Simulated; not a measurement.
# Atomic calculation, with input and output: Ts (charge +0.3)

Ts with charge +0.3 in the configuration [Rn] 5f14 6d9.7 7s2 7p5 (6d: 5 up, 4.7 down, 7p: 3 up, 2 down). Computed at this level: scalar-relativistic Kohn-Sham, r2SCAN, spin-polarised, spherical densities, finite nucleus (the in-house radial solver).

**The input**
```
Z 117
configuration [Rn] 5f14 6d5 6d4.7 7s2 7p5
relativity scalar-relativistic
functional r2scan,r2scan
spin polarised
nucleus finite rms 6.1289 fm
c 137.035999084
```

Energies in input and log are in hartree, lengths in bohr (the nuclear radius in fm).

Hardware: 1 CPU thread, shared host.

**The program's output**
```
1s      1   1.0000       -7992.70299420
2s      1   1.0000       -1667.41516465
2p      1   3.0000       -1208.63206526
3s      1   1.0000        -453.12305801
3p      1   3.0000        -331.31275242
3d      1   5.0000        -264.16551693
4s      1   1.0000        -133.30325406
4p      1   3.0000         -93.92938378
4d      1   5.0000         -68.34209169
4f      1   7.0000         -45.53417696
5s      1   1.0000         -36.65497871
5p      1   3.0000         -23.49172136
5d      1   5.0000         -13.97902626
5f      1   7.0000          -5.36965949
6s      1   1.0000          -7.81170320
6p      1   3.0000          -4.00864300
6d      1   5.0000          -1.30960450
7s      1   1.0000          -1.05186742
7p      1   3.0000          -0.33625484
1s      2   1.0000       -7992.70228250
2s      2   1.0000       -1667.41406313
2p      2   3.0000       -1208.63079179
3s      2   1.0000        -453.12252003
3p      2   3.0000        -331.31225119
3d      2   5.0000        -264.16462099
4s      2   1.0000        -133.30203974
4p      2   3.0000         -93.92853700
4d      2   5.0000         -68.34099299
4f      2   7.0000         -45.53300794
5s      2   1.0000         -36.65166434
5p      2   3.0000         -23.48912793
5d      2   5.0000         -13.97655676
5f      2   7.0000          -5.36617128
6s      2   1.0000          -7.80456261
6p      2   3.0000          -3.99878187
6d      2   4.7000          -1.29613146
7s      2   1.0000          -1.02665085
7p      2   2.0000          -0.30582900
Etot -52895.349065531555
Ekin 73115.31130754581
Encl -143718.18597725534
Eh 18449.528047879503
Exc -742.002443701524
err 1.7651120038906097e-06
it 11
```

**Orbitals**

```
orbital  occupation  energy (eV)  ⟨r⟩ (bohr)  outer maximum (bohr)
  1s up           1    −217492.5    0.008965               0.00461
1s down           1    −217492.5    0.008965               0.00461
  2s up           1     −45372.7     0.03773                0.0313
2s down           1     −45372.6     0.03773                0.0313
  2p up           3     −32888.6     0.03920                0.0300
2p down           3     −32888.5     0.03920                0.0300
  3s up           1     −12330.1     0.09918                0.0915
3s down           1     −12330.1     0.09918                0.0915
  3p up           3      −9015.5      0.1105                 0.102
3p down           3      −9015.5      0.1105                 0.102
  3d up           5      −7188.3      0.1026                0.0848
3d down           5      −7188.3      0.1026                0.0848
  4s up           1      −3627.4      0.2115                 0.203
4s down           1      −3627.3      0.2115                 0.203
  4p up           3      −2555.9      0.2413                 0.232
4p down           3      −2555.9      0.2413                 0.232
  4d up           5      −1859.7      0.2498                 0.235
4d down           5      −1859.7      0.2498                 0.235
  4f up           7      −1239.0      0.2361                 0.197
4f down           7      −1239.0      0.2361                 0.197
  5s up           1     −997.433      0.4155                 0.404
5s down           1     −997.343      0.4155                 0.404
  5p up           3     −639.242      0.4857                 0.469
5p down           3     −639.172      0.4857                 0.469
  5d up           5     −380.389      0.5439                 0.513
5d down           5     −380.321      0.5439                 0.513
  6s up           1     −212.567      0.8241                 0.785
6s down           1     −212.373      0.8239                 0.785
  5f up           7     −146.116      0.6251                 0.555
5f down           7     −146.021      0.6249                 0.555
  6p up           3     −109.081       1.026                 0.955
6p down           3     −108.812       1.026                 0.954
  6d up           5      −35.636       1.345                  1.18
6d down         4.7      −35.270       1.341                  1.18
  7s up           1      −28.623       1.870                  1.68
7s down           1      −27.937       1.860                  1.67
  7p up           3       −9.150       2.735                  2.33
7p down           2       −8.322       2.766                  2.34
```

**Slater integrals of the outer shells (hartree)**

| integral | value |
| --- | --- |
| F0(7p,7p) | 0.3299 |
| F2(7p,7p) | 0.1794 |
| F0(7p,7s) | 0.3801 |
| G1(7p,7s) | 0.1836 |
| F0(7p,6d) | 0.4032 |
| F2(7p,6d) | 0.1385 |
| G1(7p,6d) | 0.0545 |
| G3(7p,6d) | 0.0456 |
| F0(7s,7s) | 0.4814 |
| F0(7s,6d) | 0.5442 |
| G2(7s,6d) | 0.1762 |
| F0(6d,6d) | 0.6699 |
| F2(6d,6d) | 0.3609 |
| F4(6d,6d) | 0.2453 |

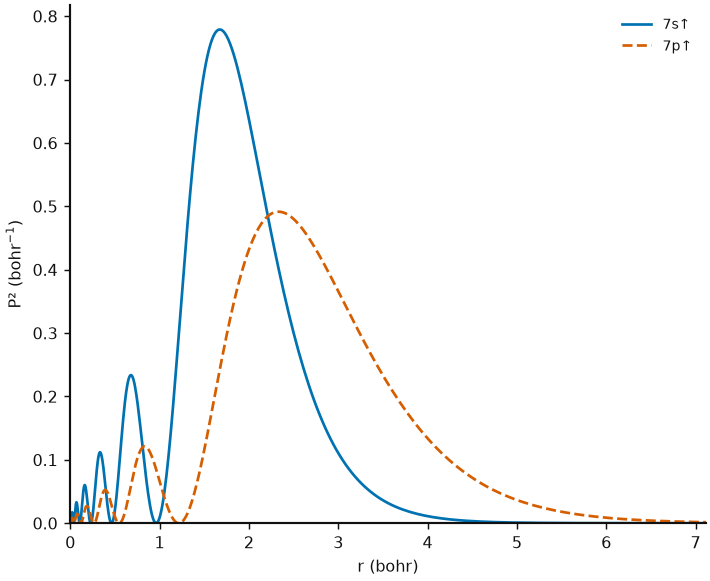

Figure 1. The radial probability densities P² of 7s up and 7p up. 7s up: outer maximum at 1.68 bohr, ⟨r⟩ = 1.87 bohr, 6 nodes, eigenvalue −28.6 eV; 7p up: outer maximum at 2.33 bohr, ⟨r⟩ = 2.74 bohr, 5 nodes, eigenvalue −9.15 eV. The innermost lobes are too small to be seen at this scale.

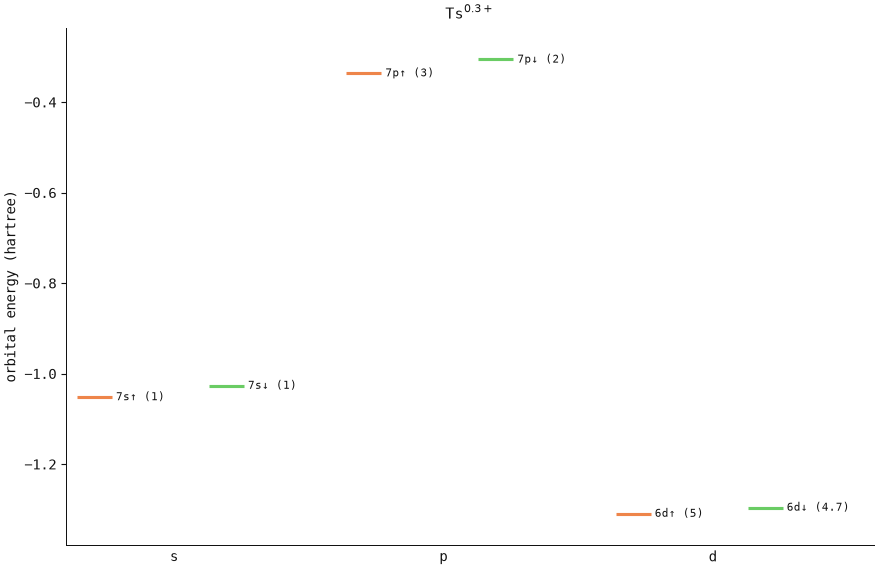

Figure 2. The outer levels are drawn by angular momentum (occupations in brackets, up spins at the left of each column and down spins at the right). The highest occupied level is 7p down at −0.306 hartree. From the top down the occupied levels run 7p down (−0.306 hartree), 7p up (−0.336 hartree), 7s down (−1.03 hartree), 7s up (−1.05 hartree), 6d down (−1.30 hartree), 6d up (−1.31 hartree). The largest exchange splitting (down less up) among the shells drawn in both spins is that of 7p, 0.0304 hartree. The open 6d shell lies under a filled one.

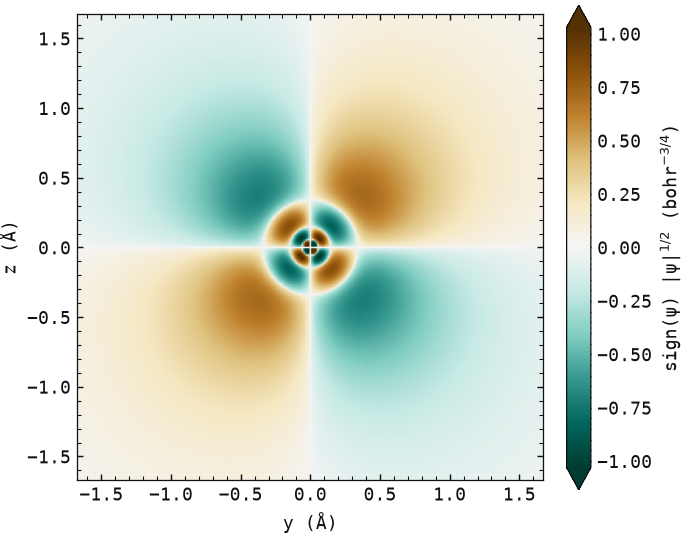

Figure 3. The 6d(yz) orbital of up spin. The radial function comes from the spherical calculation and is multiplied by a real spherical harmonic; the overall sign is chosen so that the largest lobe of P(r) is positive; at the scalar-relativistic level it is the large component. In the yz plane through the nucleus, the colour gives the signed square root of ψ. (1 bohr = 0.529 Å.) It has the nodal planes xy and xz and 3 radial nodes, at r = 0.112, 0.281 and 0.645 bohr. The outermost maximum of P² lies at 1.18 bohr, ⟨r⟩ = 1.35 bohr, 90 % of the charge lies within 1.96 bohr, and the eigenvalue is −35.6 eV, with 5 electrons in the shell for this spin.

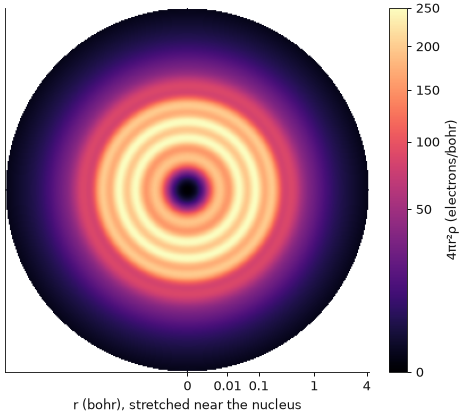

Figure 4. The radial density 4πr²ρ as a disc about the nucleus, with the radius drawn as r to the power 0.25. There are 5 maxima, at r = 0.00448, 0.0287, 0.0851, 0.199 and 0.453 bohr, parted by minima at 0.0112, 0.0514, 0.144 and 0.371 bohr, inside which lie 1.8, 10.4, 30.2 and 62.7 electrons. The outermost maximum rises little above the minimum before it. The configuration has 7 principal shells, so not every shell has a maximum of its own.

**Summary**

- outcome: converged
- total energy: −52895.3491 hartree
- kinetic energy: 73115.3113 hartree
- electron–nucleus energy: −143718.1860 hartree
- Hartree energy: 18449.5280 hartree
- exchange–correlation energy: −742.002444 hartree
- radius at density 0.001 e/bohr³: 4.72 bohr
- SCF iterations: 11

The run behind this needed 0.43 s of wall time on one thread (processor not recorded).
